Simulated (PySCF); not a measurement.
# Run report: C₃H₉NSi, NMR shielding calculation

- system: C₃H₉NSi
- method: GIAO PBE0/pcSseg-1 NMR shielding, non-relativistic, gas phase (PySCF 2.14.0)

The geometry comes from this level: PBE0-D3(BJ)/def2-SVP. Figures and captions count atoms from 1; the log counts them from 0 in places.

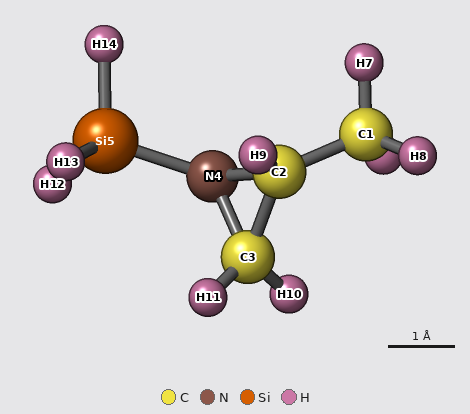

**Figure 1.** The structure (ball-and-stick view, seen at a tilt; atoms are numbered from 1 in the order of the input). Bond lengths as drawn: C–C 1.48 to 1.50 Å, C–H 1.10 Å, C–N 1.44 Å, H–Si 1.49 to 1.51 Å and N–Si 1.74 Å.

Summary

- outcome: converged
- total energy: −463.583132 hartree
- HOMO: −6.95 eV
- LUMO: 0.77 eV
- dipole moment: 1.24 D
- isotropic shielding, C: 153.9 to 163.1 ppm
- isotropic shielding, N: 247.8 ppm
- isotropic shielding, Si: 392.8 ppm
- isotropic shielding, H: 26.6 to 30.7 ppm
- hardware: 1 CPU thread, shared host
- wall time: 8 s
- peak memory: 0.69 GiB

The input
```
{"job": {"kind": "nmr", "xc": "PBE0", "basis": "pcSseg-1", "pop": false}, "charge": 0, "multiplicity": 1}
C     -1.857437    -0.795867     0.089186
C     -0.750251     0.213872    -0.022887
C      0.029555     0.401075    -1.272418
N      0.601327    -0.283989    -0.137938
Si     1.979679     0.222376     0.793195
H     -1.651384    -1.661055    -0.557647
H     -1.949930    -1.161118     1.124105
H     -2.824030    -0.356046    -0.203035
H     -0.896441     1.124010     0.580991
H     -0.200394    -0.221962    -2.146260
H      0.378120     1.414184    -1.518781
H      3.219140    -0.180811     0.066664
H      2.021090     1.711006     1.014207
H      1.922081    -0.451037     2.123401
```

The first line tells a small driver script what to run in PySCF; the rest is the geometry in Å.

Launched with:
```bash
OMP_NUM_THREADS=1 python <driver script> task.json out
```

Log
```
coarse grid: 11528 points
cycle   1  E = -463.5249936919  dE =  4.174e-01  |g| = 3.500e-01  |ddm| = 3.198e+00
cycle   2  E = -463.5086630546  dE =  1.633e-02  |g| = 4.502e-01  |ddm| = 7.766e-01
cycle   3  E = -463.5547550716  dE = -4.609e-02  |g| = 6.881e-02  |ddm| = 4.753e-01
cycle   4  E = -463.5555631283  dE = -8.081e-04  |g| = 2.588e-02  |ddm| = 6.373e-02
cycle   5  E = -463.5557141127  dE = -1.510e-04  |g| = 4.512e-03  |ddm| = 2.441e-02
cycle   6  E = -463.5557179236  dE = -3.811e-06  |g| = 1.650e-03  |ddm| = 4.762e-03
final grid: 104896 points
cycle   7  E = -463.5831154791  dE = -2.032e-05  |g| = 7.964e-03  |ddm| = 2.360e-02
cycle   8  E = -463.5831049351  dE =  1.054e-05  |g| = 1.037e-02  |ddm| = 1.676e-02
cycle   9  E = -463.5831315592  dE = -2.662e-05  |g| = 8.275e-04  |ddm| = 9.781e-03
cycle  10  E = -463.5831316907  dE = -1.315e-07  |g| = 2.365e-04  |ddm| = 7.535e-04
cycle  11  E = -463.5831317016  dE = -1.094e-08  |g| = 5.614e-05  |ddm| = 2.216e-04
cycle  12  E = -463.5831317023  dE = -6.611e-10  |g| = 1.688e-05  |ddm| = 6.483e-05
```

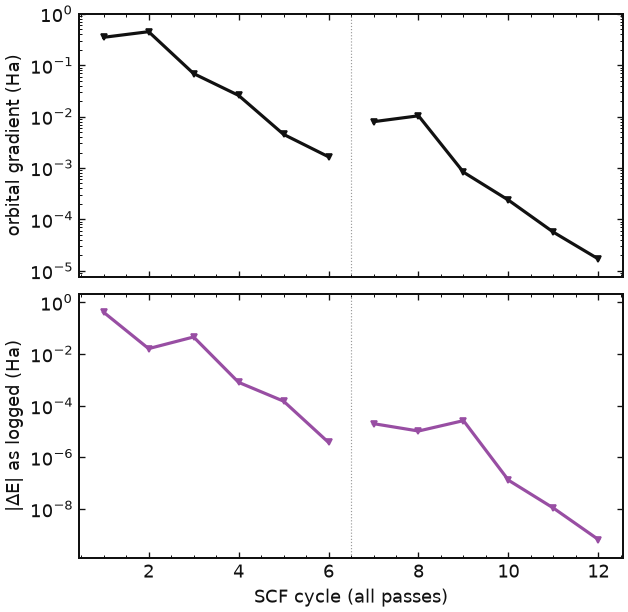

**Figure 2.** Convergence of the self-consistent field: orbital gradient and size of the energy change against the SCF cycle. The dotted line marks the change from a coarse to the final integration grid. The first 6 cycles use a coarse grid, the final grid takes over at cycle 7, and the field converges after 12 cycles in all.

```
converged SCF energy = -463.5831317023

GIAO shielding tensors (ppm)
atom      isotropic    diamagn.    paramagn.     s11        s22        s33       span
  0 C      163.096     244.883     -81.787    142.259    159.340    187.690     45.431
  1 C      154.161     249.559     -95.398    107.792    154.940    199.751     91.959
  2 C      153.873     251.809     -97.936    118.576    150.539    192.505     73.929
  3 N      247.811     323.845     -76.034    154.315    283.525    305.592    151.277
  4 Si     392.786     879.935    -487.149    341.633    361.872    474.855    133.221
  5 H       30.747      29.133       1.613     26.340     28.655     37.246     10.906
  6 H       29.539      28.852       0.688     25.073     27.578     35.967     10.894
  7 H       29.883      27.847       2.036     25.535     27.018     37.094     11.559
  8 H       29.775      31.698      -1.923     22.959     28.689     37.676     14.717
  9 H       29.764      30.671      -0.907     23.985     27.095     38.212     14.227
 10 H       29.831      30.913      -1.082     24.429     27.231     37.833     13.404
 11 H       26.623      28.726      -2.103     23.181     24.559     32.129      8.948
 12 H       27.240      29.218      -1.978     23.888     25.083     32.749      8.861
 13 H       26.591      29.330      -2.739     23.040     24.844     31.889      8.849
```

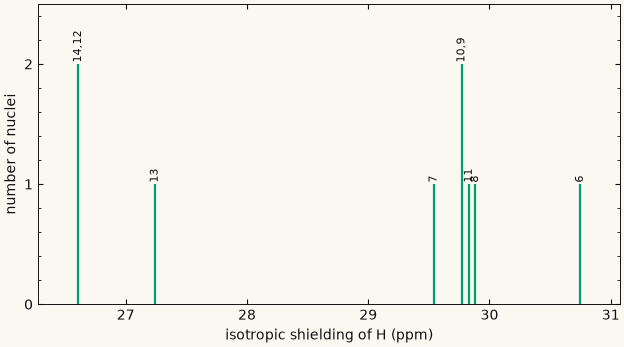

**Figure 3.** Isotropic shieldings of the hydrogen nuclei in this fixed geometry, labelled by atom number; shielding grows to the right, so chemical shift grows to the left. The least shielded is H14 (26.6 ppm), the most shielded H6 (30.7 ppm).

Hardware used: one thread of Arm Neoverse V2. The machine was shared with other jobs.
